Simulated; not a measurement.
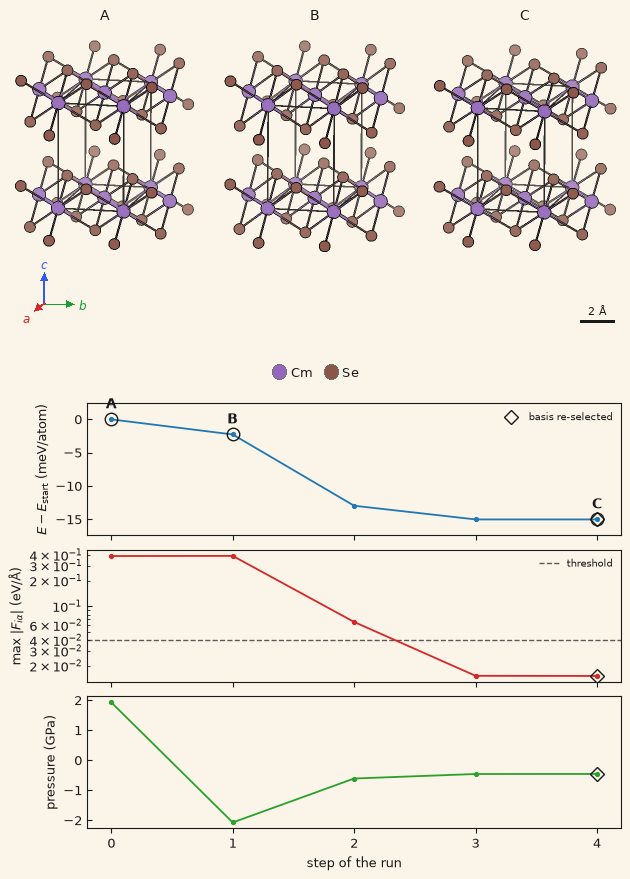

Frames of a relaxation of crystalline CmSe2 (built on the AuTe2 type) (coarse preliminary run), marked on the history of the run. A ball-and-stick model of the conventional cell (2 times the calculation's cell), seen slightly off an axis. Lengths and directions refer to the drawn axes.

Case: volume 30.073 Å^3/atom.

Computed with DFT PBEsol, scalar-relativistic, plane waves, PAW.

Input file:
```yaml
crystal:
  lattice:
    - [3.4866777993, -2.0125812666, -0.0203023285]
    - [3.4866777993, 2.0125812666, -0.0203023285]
    - [-0.0346673205, 0.0, 6.428674089]
  atoms:
    - { symbol: Cm, position: [0.0, 0.0, 0.0], spin: 6.99 }
    - { symbol: Se, position: [0.6691612427, 0.6691612427, 0.2335806767] }
    - { symbol: Se, position: [0.3308387573, 0.3308387573, 0.7664193233] }
basis:
  ecutwfc: 420
  ecutrho_ratio: 4
kpoints:
  mp_grid: { grid: [6, 6, 4] }
hamiltonian:
  xc: pbesol
scf:
  occupations: { method: gaussian, width: 0.05 }
output:
  forces: true
  stress: true
  eigenvalues: true
  populations: true
magnetization:
  spin_polarized: true
relax:
  f_tol: 0.04
  max_steps: 40
  cell: { stress_tol: 0.4, fix: [volume] }
```

Launched with:
```bash
dft run input.yaml --threads 4 --pin off --max-ram 4096MiB --backend cpu --events-out ev --progress --plain --runs-dir out
```

Describe the path.

Over 3 accepted moves (4 points after the start) the energy falls by 15.0 meV per atom. The largest force component goes from 0.39 to 0.015 eV/Å. Pressure: 1.93 GPa at the start and −0.45 GPa at the end. At 1 point the geometry stayed and the basis and grid were re-selected for the new cell (energy shift of less than 0.05 meV per atom at most each time). The largest moves relative to the cell, 0.067 Å, are those of Se2 and Se3. Se2 goes along +c. Cm stays in place. The drawn cell changes at constant volume: a 6.973 → 7.121 Å (+2.1 %), b 4.025 → 4.112 Å (+2.2 %), c 6.429 → 6.163 Å (−4.1 %), β 90.6° → 90.9°. Near-neighbour distances that change, for instance: Cm1–Se2 2.767 → 2.812 Å. The space group stays C2/m (No. 12). The run may lie on a higher electronic state than the lowest, so the end point isn't shown to be the ground-state structure. From step 0 to 1: Se atoms move most (0.14 Å), energy −2.3 meV per atom. From step 1 to 4: Se atoms move most (0.07 Å), energy −12.7 meV per atom.

```tsv
step	E − E(0), meV/atom	largest force component, eV/Å	pressure, GPa	note
0	0.00	0.3894	1.93	
1	-2.26	0.3908	-2.07	
2	-12.95	0.0654	-0.61	
3	-15.00	0.0153	-0.45	
4	-15.00	0.0152	-0.45	same geometry, new basis
```

Run time: the PBEsol fixed-volume relaxation behind this (3 atoms in its input) took 52 s on 4 threads of Arm Neoverse N1, with a peak memory of 0.59 GiB. The host was shared with other jobs. The program was a development build.
